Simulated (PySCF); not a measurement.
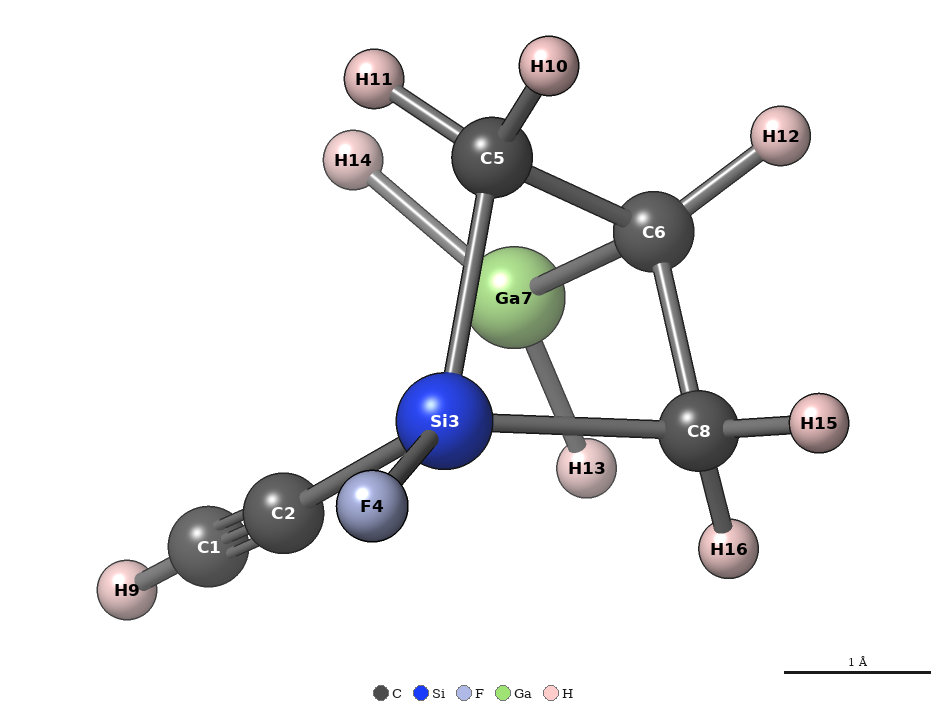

Orthographic view. Depth is shown by fading: the farther an atom, the more it takes the colour of the background. The computed structure is the end point of a GFN2-xTB optimisation. No frequency run is at hand to confirm it as a minimum.

Write the connection table.

C1: C2, H9
C2: C1, Si3
Si3: C2, F4, C5, C8
F4: Si3
C5: Si3, C6, H10, H11
C6: C5, Ga7, C8, H12
Ga7: C6, H13, H14
C8: Si3, C6, H15, H16
(terminal hydrogens appear only as neighbours)

Cost: the TDDFT PBE0/def2-SVPD run behind this (16 atoms in its input) took 2.3 min (wall time) on one thread of Arm Neoverse N1, with a peak memory of 0.98 GiB. The host was shared, so the time is rough.
